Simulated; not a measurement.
**Single-point calculation of CoSi3**

- system: CoSi3 (Pm-3m, 4 atoms in the cell)
- method: DFT PBE, scalar-relativistic, plane waves, PAW, spin-polarised

The structure was built on a prototype by a generator; it need not be a known phase. Figures and captions count atoms from 1; the log counts them from 0 in places.

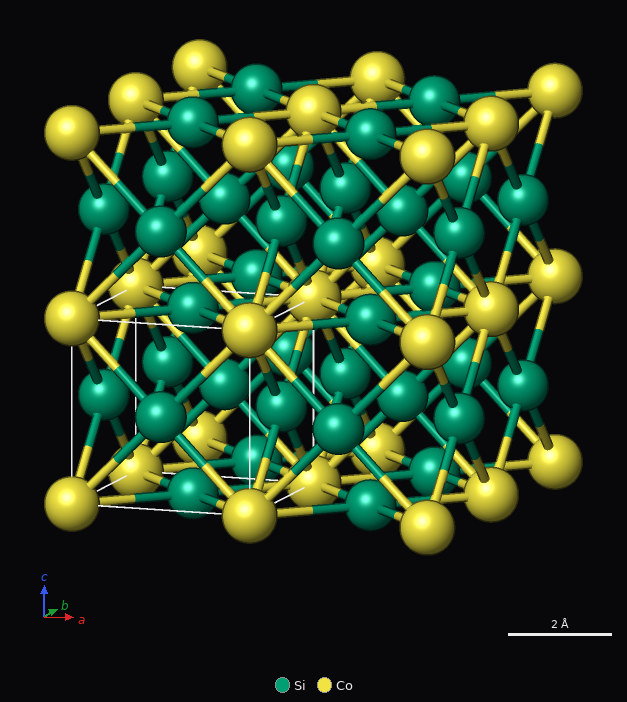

*The structure as given in the input (ball-and-stick view of the cell of the calculation, repeated 2 × 2 × 2, seen slightly off an axis).*

Summary

| quantity | value |
| --- | --- |
| outcome | converged |
| space group (tolerance 0.01 Å) | Pm-3m (221) |
| electrons treated | 29 |
| free energy | −7032.4715 eV |
| Fermi energy | 13.606 eV |
| gap on the k-point mesh | none (metallic) |
| net moment of the cell | 0.56 μB |
| integrated absolute moment | 0.59 μB |
| pressure | −0.53 GPa |
| largest force (length of the vector) | under 0.001 eV/Å |
| hardware | 1 thread of AMD EPYC (Zen 3), 192 GiB of memory available, shared host |
| wall time | 8.2 s |
| peak memory | 0.36 GiB |

Input file
```yaml
crystal:
  lattice:
    - [3.6858922668, 0.0, 0.0]
    - [0.0, 3.6858922668, 0.0]
    - [0.0, 0.0, 3.6858922668]
  atoms:
    - { symbol: Si, position: [0.0, 0.5, 0.5] }
    - { symbol: Si, position: [0.5, 0.0, 0.5] }
    - { symbol: Si, position: [0.5, 0.5, 0.0] }
    - { symbol: Co, position: [0.0, 0.0, 0.0], spin: 2.0 }
basis:
  ecutwfc: 420
kpoints:
  mp_grid: { grid: [6, 6, 6] }
hamiltonian:
  xc: pbe
scf:
  occupations: { method: gaussian, width: 0.1 }
  lower_state_search: "off"
output:
  forces: true
  stress: true
  eigenvalues: true
  populations: true
magnetization:
  spin_polarized: true
```

Run as:
```bash
dft run input.yaml --threads 1 --pin off --max-ram 2560MiB --backend cpu --events-out ev --progress --plain --runs-dir out
```

The program's output
```
Engine: dft, x86_64-unknown-linux-gnu
Pseudopotentials: kind: paw
Pseudopotential: Si, paw, valence charge 4, recommended cutoff 420 eV (normal), Si.paw
Pseudopotential: Co, paw, valence charge 17, recommended cutoff 420 eV (normal), Co.paw
Functional definition: PBE
  parameter kappa = 0.804
  parameter beta = 0.06672455060314922
  exchange = pbe_x(kappa = kappa, mu = beta*pi^2/3)
  correlation = pbe_c(beta = beta)
Crystal: 4 atoms, lattice volume = 50.076 Å³
Basis set: ecut = 420 eV, 949 PW (Γ), exchange–correlation on 50×50×50 points (8 copies of the dense FFT grid, shifted against one another)
Bands: 20, of which v1, the nominal top of the filled ones, is band 15 counted from 1 (14 counted from 0)
Symmetry: 48 space group operations
Space group: Pm-3m (ITA 221), of the structure as read, at distance tolerance 3.7e-5 Å
Magnetic group: BNS 221.92 (UNI 1594), of the structure as read, at distance tolerance 3.7e-5 Å
k-points: 20 of 216
Non-local potential: Si, projectors of the file, l = 0: 2, l = 1: 2, l = 2: 2
Non-local potential: Co, projectors of the file, l = 0: 3, l = 1: 2, l = 2: 3, l = 3: 1
PAW form: soft (Blöchl's): semilocal exchange-correlation on the pseudo side does not see the compensation charge
PAW one-centre angular grid: Si, 110 points (default); XC on 64 Gauss nodes
PAW one-centre angular grid: Co, 590 points (default); XC on 64 Gauss nodes
Initial density: superposition of atomic densities (chi_scale 0.1, normalization cell)
Starting moments: Σ|m| = 2 μB on 1 of 4 sites
Initial wavefunctions: pseudopotential atomic-orbital guess
Functional: x = pbe(κ = 0.804, μ = 0.2195149727645171), c = pbe(β = 0.06672455060314922)
SCF iter   1: F=—  HF=-7033.256271 eV  |F-HF|=—  |Δ(HF+E_count)|=         —  Δρ=1.47e-1 (↑1.88e-2 ↓1.47e-1)  dr2=1.16e1  dr2_m=2.46e0  M=0.789 μB ∫|m|=0.829 μB  β_m=0.30  ethr=3.10e-3  ⟨swp⟩=5.8  Hψ=3889  notcnv=0
preconditioner: auto → Kerker (q_TF=auto, 2.491 Å⁻¹)  [metal: Δε(μ)=0.058 eV  Ē_g=7.985 eV  σ=0.100 eV  W_gap=0.32  n_scr=18 (ndim 8)  ℏωp=24.0 eV  f_vac=0.000  D(μ)=2.27/eV (n_scr^D=18)]
spin=Collinear: Kerker preconditioning applied to the charge; magnetization (m = ρ↑ − ρ↓) channel mixes plain (no charge-response kernel on spin).
SCF iter   2: F=—  HF=-7033.097757 eV  |F-HF|=—  |Δ(HF+E_count)|=   1.59e-1  Δρ=9.28e-2 (↑9.28e-2 ↓6.06e-2)  dr2=6.64e0  dr2_m=1.69e-1  M=1.190 μB ∫|m|=1.343 μB  β_m=0.30  ethr=3.10e-3  ⟨swp⟩=2.8  Hψ=1974  notcnv=0  defer=27
SCF iter   3: F=—  HF=-7032.547146 eV  |F-HF|=—  |Δ(HF+E_count)|=   5.51e-1  Δρ=3.74e-2 (↑2.68e-2 ↓3.74e-2)  dr2=6.16e-1  dr2_m=4.08e-1  M=0.977 μB ∫|m|=1.070 μB  β_m=0.30  ethr=3.10e-3  ⟨swp⟩=2.6  Hψ=1749  notcnv=0  defer=27
SCF iter   4: F=—  HF=-7032.466323 eV  |F-HF|=—  |Δ(HF+E_count)|=   8.08e-2  Δρ=2.46e-2 (↑2.46e-2 ↓5.24e-3)  dr2=4.34e-1  dr2_m=6.47e-2  M=1.091 μB ∫|m|=1.209 μB  β_m=1.00  ethr=2.12e-3  ⟨swp⟩=2.5  Hψ=1609  notcnv=0  defer=27
SCF iter   5: F=—  HF=-7032.450132 eV  |F-HF|=—  |Δ(HF+E_count)|=   1.62e-2  Δρ=9.78e-3 (↑9.78e-3 ↓3.64e-3)  dr2=2.37e-2  dr2_m=1.95e-2  M=1.000 μB ∫|m|=1.132 μB  β_m=0.30  ethr=1.50e-3  ⟨swp⟩=1.4  Hψ=951  notcnv=0  defer=27
SCF iter   6: F=—  HF=-7032.450018 eV  |F-HF|=—  |Δ(HF+E_count)|=   1.14e-4  Δρ=9.00e-3 (↑9.00e-3 ↓5.40e-3)  dr2=9.51e-3  dr2_m=2.35e-2  M=0.969 μB ∫|m|=1.095 μB  β_m=0.30  ethr=8.16e-5  ⟨swp⟩=1.2  Hψ=947  notcnv=0  defer=28
Mixer restart at iter 6: flushing history
spin-set hold released at iteration 6 (site moments contracting): the magnetisation degrees of freedom join the quasi-Newton model from the next iteration; the mixer history was flushed
SCF iter   7: F=—  HF=-7032.453511 eV  |F-HF|=—  |Δ(HF+E_count)|=   3.49e-3  Δρ=1.30e-2 (↑5.35e-3 ↓1.30e-2)  dr2=1.89e-2  dr2_m=3.81e-2  M=0.916 μB ∫|m|=1.034 μB  β_m=0.65  ethr=3.28e-5  ⟨swp⟩=1.9  Hψ=1022  notcnv=0  defer=28
SCF iter   8: F=—  HF=-7032.469184 eV  |F-HF|=—  |Δ(HF+E_count)|=   1.57e-2  Δρ=1.38e-2 (↑1.38e-2 ↓4.72e-3)  dr2=1.26e-1  dr2_m=9.72e-3  M=0.909 μB ∫|m|=1.020 μB  β_m=0.12  ethr=3.28e-5  ⟨swp⟩=2.0  Hψ=1588  notcnv=0  defer=28
SCF iter   9: F=—  HF=-7032.463225 eV  |F-HF|=—  |Δ(HF+E_count)|=   5.96e-3  Δρ=6.74e-3 (↑6.74e-3 ↓6.35e-3)  dr2=1.13e-4  dr2_m=1.96e-2  M=0.831 μB ∫|m|=0.931 μB  β_m=0.48  ethr=3.28e-5  ⟨swp⟩=2.0  Hψ=1444  notcnv=0  defer=28
SCF iter  10: F=—  HF=-7032.470441 eV  |F-HF|=—  |Δ(HF+E_count)|=   7.22e-3  Δρ=3.77e-3 (↑3.77e-3 ↓9.68e-4)  dr2=8.45e-3  dr2_m=9.55e-4  M=0.702 μB ∫|m|=0.772 μB  β_m=0.76  ethr=3.88e-7  ⟨swp⟩=2.7  Hψ=1686  notcnv=0  defer=28
SCF iter  11: F=—  HF=-7032.472044 eV  |F-HF|=—  |Δ(HF+E_count)|=   1.60e-3  Δρ=2.93e-3 (↑2.93e-3 ↓2.62e-3)  dr2=1.20e-2  dr2_m=1.69e-5  M=0.625 μB ∫|m|=0.678 μB  β_m=0.88  ethr=3.88e-7  ⟨swp⟩=2.5  Hψ=1443  notcnv=0  defer=28
SCF iter  12: F=—  HF=-7032.471572 eV  |F-HF|=—  |Δ(HF+E_count)|=   4.72e-4  Δρ=7.34e-4 (↑6.53e-4 ↓7.34e-4)  dr2=7.36e-4  dr2_m=2.54e-6  M=0.552 μB ∫|m|=0.588 μB  β_m=0.94  ethr=3.88e-7  ⟨swp⟩=2.5  Hψ=1454  notcnv=0  defer=28
SCF iter  13: F=—  HF=-7032.471545 eV  |F-HF|=—  |Δ(HF+E_count)|=   2.71e-5  Δρ=4.63e-4 (↑1.76e-4 ↓4.63e-4)  dr2=1.61e-4  dr2_m=1.01e-5  M=0.565 μB ∫|m|=0.604 μB  β_m=0.97  ethr=3.88e-7  ⟨swp⟩=1.8  Hψ=965  notcnv=0  defer=28
SCF iter  14: F=—  HF=-7032.471538 eV  |F-HF|=—  |Δ(HF+E_count)|=   6.94e-6  Δρ=8.15e-5 (↑8.15e-5 ↓4.84e-5)  dr2=4.67e-7  dr2_m=1.92e-6  M=0.563 μB ∫|m|=0.601 μB  β_m=0.98  ethr=3.88e-7  ⟨swp⟩=1.5  Hψ=826  notcnv=0  defer=28
SCF iter  15: F=—  HF=-7032.471534 eV  |F-HF|=—  |Δ(HF+E_count)|=   4.09e-6  Δρ=4.20e-5 (↑4.20e-5 ↓1.24e-5)  dr2=3.65e-7  dr2_m=3.28e-7  M=0.560 μB ∫|m|=0.596 μB  β_m=0.99  ethr=1.61e-9  ⟨swp⟩=2.2  Hψ=1370  notcnv=0  defer=28
iter 16 did not close the SCF: its close was put off for a magnetic moment that had not settled (scf_convergence_deferred on its scf_iter line)
SCF iter  16: F=-7032.471534 eV  HF=-7032.471534 eV  |F-HF|=1.30e-9  |Δ(HF+E_count)|=   3.30e-7  Δρ=4.75e-6 (↑4.75e-6 ↓2.87e-6)  dr2=2.98e-9  dr2_m=6.32e-9  M=0.557 μB ∫|m|=0.594 μB  β_m=1.00  ethr=3.45e-10  ⟨swp⟩=6.0  Hψ=3544  notcnv=0
SCF iter  17: F=-7032.471534 eV  HF=-7032.471534 eV  |F-HF|=1.39e-9  |Δ(HF+E_count)|=   6.23e-9  Δρ=1.26e-6 (↑8.66e-7 ↓1.26e-6)  dr2=1.77e-9  dr2_m=3.47e-11  M=0.557 μB ∫|m|=0.593 μB  ethr=1.03e-11  ⟨swp⟩=1.7  Hψ=2468  notcnv=0
SCF 1 converged in 17 iterations: F = -7032.471534 eV  dr2 = 1.77e-9
  greatest PAW one-centre occupation: 1.001 electrons in one spin orbital (limit 2), on the Co atom at site 3 (counted from 0), in its partial waves of l = 1
```

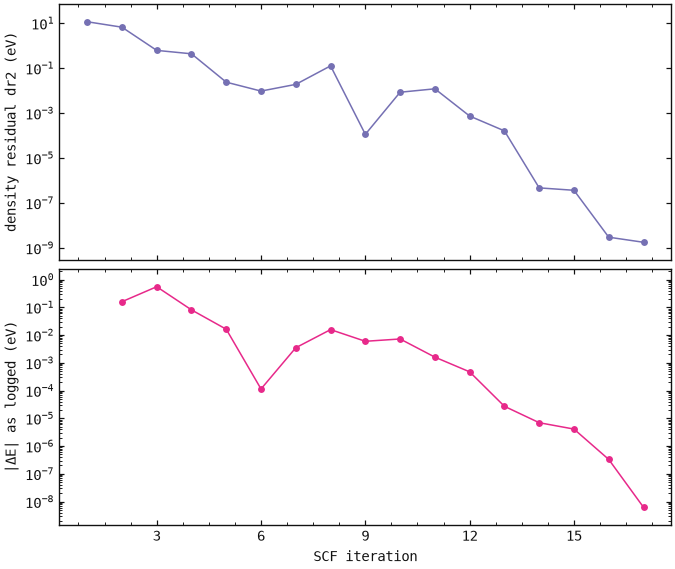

*Convergence of the self-consistent field: density residual dr2 and size of the energy change against the SCF iteration.*

The residual falls unevenly and jumps up by a factor of two or more 2 times on the way down.

```
SCF converged after 17 iterations
Magnetization: 0.5568 μB (14.7784 up, 14.2216 down)
Absolute magnetization: 0.5933 μB (∫|ρ↑−ρ↓|, with the PAW one-centre terms)
Spin contamination: 0.0136 ħ² per cell (⟨S²⟩ above its minimum at these occupations)
Per-site moments (μB) at R_I (Å): [(0.014426263189654025, 1.075106759338151), (0.014426263189654003, 1.075106759338151), (0.014426263189654037, 1.075106759338151), (0.506546740709909, 1.075106759338151)]
Free energy (F): -7032.471534 eV
Harris-Foulkes:  -7032.471534 eV  (|F-HF|=1.39e-9)
Internal energy: -7032.454547 eV  (E = F + TS)
E sigma→0 (E₀):  -7032.463041 eV
Entropy (-TS):   -0.016987 eV (-4.247 meV/atom)
Fermi energy:    13.606006 eV
--- Per-component energies (eV) ---
  E_band       = -236.812428
  E_kinetic    = 584.535547
  E_local      = -4147.368226  (includes V_loc(G=0)·N_el)
  E_nonlocal   = 533.595985
  E_hartree    = 1822.487427
  E_xc         = -328.743131
  E_vxc        = -351.118681  (∫ρ·V_xc dr)
  E_paw        = -3055.748374  (= ΣΔE_a)
  E_vpaw       = -501.435559  (= ΣTr[D̂ρ^β])
  E_aug_tail   = 0.000062  (compensation charges beyond the density's cutoff)
  E_ewald      = -2441.213837
  E_smearing   = -0.016987  (= −TS)
  E_closure    = 0.000000  (closes the sum)
  Σ components = -7032.471534   (vs F -7032.471534, Δ=0.00e0)
--- Forces (eV/Å), atoms counted from 1 ---
  atom   1  Si     0.00000000    -0.00000000     0.00000000
  atom   2  Si     0.00000000    -0.00000000     0.00000000
  atom   3  Si    -0.00000000    -0.00000000    -0.00000000
  atom   4  Co    -0.00000000     0.00000000     0.00000000
  max |Σ_I F_I| component: 5.92e-31 eV/Å
--- Stress (GPa, compression-positive) ---
       -0.530575       0.000000       0.000000
        0.000000      -0.530575      -0.000000
        0.000000       0.000000      -0.530575
  P = ⅓ Tr σ = -0.5306 GPa (-5.306 kbar)
--- Band table (eV; the first three rows and the last of 40) ---
  k-point 0 ↑: bands = ["-81.3886", "-44.7039", "-44.7039", "-44.7039", "-0.9588", "8.4963", "8.4963", "8.8904", "8.8904", "8.8904", "11.5997", "11.5997", "11.5997", "12.6994", "14.0035", "14.0035", "17.7082", "17.7082", "17.7082", "20.3569"]
  k-point 1 ↑: bands = ["-81.3886", "-44.7044", "-44.7039", "-44.7039", "-0.6682", "6.2340", "8.7310", "8.9993", "8.9993", "10.2596", "11.6313", "11.6508", "11.6508", "13.3788", "13.6365", "15.0053", "16.6573", "16.6573", "17.0741", "19.0945"]
  k-point 2 ↑: bands = ["-81.3886", "-44.7052", "-44.7039", "-44.7039", "0.1762", "3.8688", "9.2228", "9.2228", "9.3695", "11.3179", "11.6958", "11.9264", "11.9264", "12.6122", "13.4151", "14.7463", "14.7463", "16.4074", "17.0697", "18.4720"]
  k-point 19 ↓: bands = ["-80.8001", "-44.1308", "-44.1308", "-44.1308", "5.6201", "5.6201", "5.6201", "5.8393", "7.6170", "7.6170", "7.6170", "11.8179", "12.6413", "12.6413", "13.6140", "13.6140", "13.6140", "23.7390", "23.7390", "24.0296"]
--- Löwdin populations: 4 sites ---
  site symbol       q [e]    m [muB]
     0     Si      3.9473     0.0224
     1     Si      3.9473     0.0224
     2     Si      3.9473     0.0224
     3     Co     16.6387     0.4868
  spilling = 0.017906 (of n_electrons = 29.000000)
```

File populations.tsv
```
# site	symbol	l	j	q_up	q_dn
# orbitals = lowdin
# n_electrons = 29.000000
# spilling = 0.017906
0	Si	0_3S	-	0.677043	0.655021
0	Si	1_3P	-	1.307818	1.307461
1	Si	0_3S	-	0.677043	0.655021
1	Si	1_3P	-	1.307818	1.307461
2	Si	0_3S	-	0.677043	0.655021
2	Si	1_3P	-	1.307818	1.307461
3	Co	0_3S	-	0.989400	0.989489
3	Co	0_4S	-	0.307274	0.304813
3	Co	1_3P	-	2.997533	2.997388
3	Co	2_3D	-	4.268521	3.784283
```

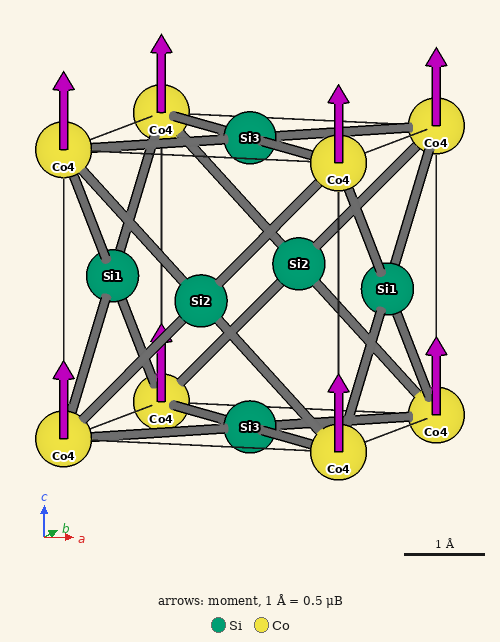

*Magnetic moments of the sites as pink arrows (ball-and-stick view of the cell of the calculation, seen slightly off an axis; atoms are numbered from 1 in the order of the input); small moments hardly show. The run is collinear, so the axis drawn is arbitrary.*

Site moments: Co4 (0.51 μB). They are counted near the atoms and needn't add up to the moment of the cell.

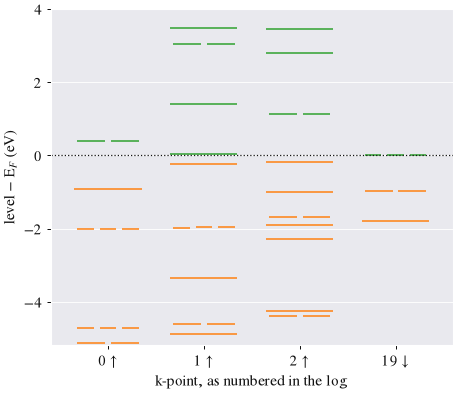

*Kohn–Sham levels near the Fermi level (dotted) at the few k-points that the log prints; levels within 0.02 eV of each other stand side by side.*

The system is metallic on the full mesh.
